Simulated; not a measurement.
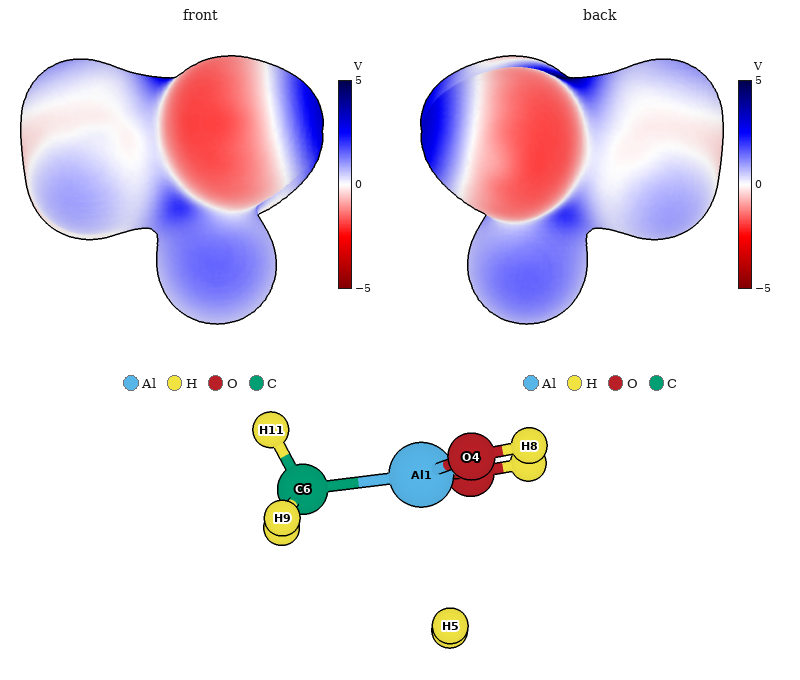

*CH₅AlO₂···H₂. The electrostatic potential painted on the density surface at 0.004 e/bohr³, seen from the front and from behind; red is negative and blue positive. The bare structure is drawn below in the same view.*

The product side of a reaction path; geometry: PBE0-D4/def2-TZVP.

Method: RKS PBE0-D4/def2-TZVPP.

Input

```
crystal:
  periodic: [false, false, false]
  atoms:
    - {symbol: Al, position_ang: [-0.439479, 0.291636, 0.026792]}
    - {symbol: H, position_ang: [2.054194, 0.578331, -0.470320]}
    - {symbol: O, position_ang: [-0.620478, 1.128111, -1.442554]}
    - {symbol: O, position_ang: [-0.466142, 1.080996, 1.532781]}
    - {symbol: H, position_ang: [2.090673, 0.571136, 0.279419]}
    - {symbol: C, position_ang: [-0.342251, -1.639061, -0.008950]}
    - {symbol: H, position_ang: [-0.724923, 2.072793, -1.529749]}
    - {symbol: H, position_ang: [-0.561101, 2.022151, 1.659930]}
    - {symbol: H, position_ang: [0.224388, -2.025467, 0.841716]}
    - {symbol: H, position_ang: [0.126344, -1.997723, -0.928608]}
    - {symbol: H, position_ang: [-1.341123, -2.083004, 0.039543]}
basis:
  gaussian: {orbitals: def2-TZVPP}
hamiltonian: {xc: pbe0, dispersion: d4}
output: {orbitals: {seedname: orbitals}}
```

Run with:

```sh
dft run in.yaml --threads 4 --pin off --events-out ev --progress --plain --max-ram 9574MiB
```

Question: Describe the electrostatic potential map.

Answer: The most negative region (about −1.8 V) lies over O3 and O4, the most positive (about +4.3 V) over Al1.

Cost: the PBE0-D4/def2-TZVPP run behind this (11 atoms in its input) took 1.9 s on 4 threads of Arm Neoverse V1. The host was shared, so the time is rough. The program was a development build.
